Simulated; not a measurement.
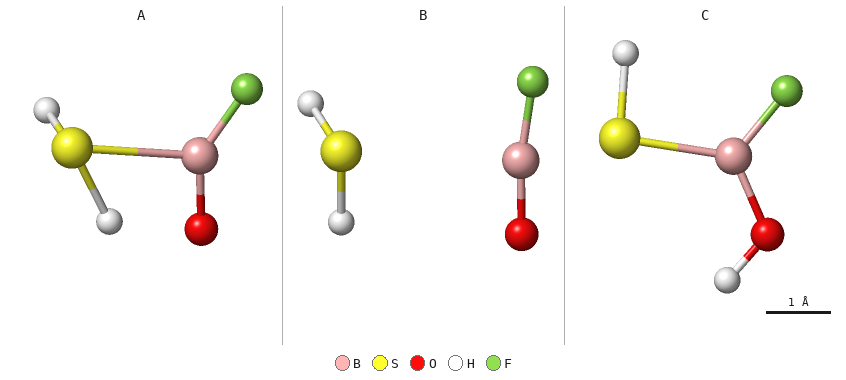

Three geometries of BH$_{2}$SOF: a saddle point and the two minima that it joins, in shuffled order. A ball-and-stick model, seen from a free direction. Sticks join atoms that are closer than about 1.2 times the sum of their covalent radii (a little more with hydrogen).

Stationary points at PBE0-D4/def2-TZVP, single-point energies with wB97M-V, wB97X-V, PBE-D4 (def2-TZVPP where no basis is named). The energies are electronic, without zero-point or thermal terms, and both ends are the minima reached downhill from the saddle, with any fragments still in contact.

**Which frame is the transition state, what reaction does it lead through, and what barrier is to be expected?**

Frame A is the saddle point. Counted by bonded pieces, C holds BH₂SOF and B holds BOF + H₂S. From C over the saddle to B, a bond forms: H–S (2.82 → 1.48 → 1.34 Å). Bonds break: B–S (1.82 → 2.11 → 2.92 Å), H–O (0.96 → 1.52 → 2.86 Å). The saddle has one imaginary mode, 1086i cm⁻¹. With wB97M-V the barrier is 2.29 eV from C and 0.66 eV from B, and B lies 1.63 eV above C.

```csv
level,barrier from C (eV),barrier from B (eV),B less C (eV)
wB97M-V,2.29,0.66,1.63
wB97X-V,2.36,0.66,1.70
PBE-D4,1.95,0.37,1.58
```

Wall times with 6 atoms in the input: PBE-D4/def2-TZVPP (3 runs), 1.1 to 1.3 s each; wB97X-V/def2-TZVPP (3 runs), 4.6 to 5.5 s each; wB97M-V/def2-TZVPP (3 runs), 5.5 to 6 s each; PBE0-D4/def2-TZVP vibrational analysis (3 runs), 44 to 49 s each. They ran on 2 threads of Arm Neoverse V2. This isn't a like-for-like benchmark. The hosts were shared, and the program was a development build.
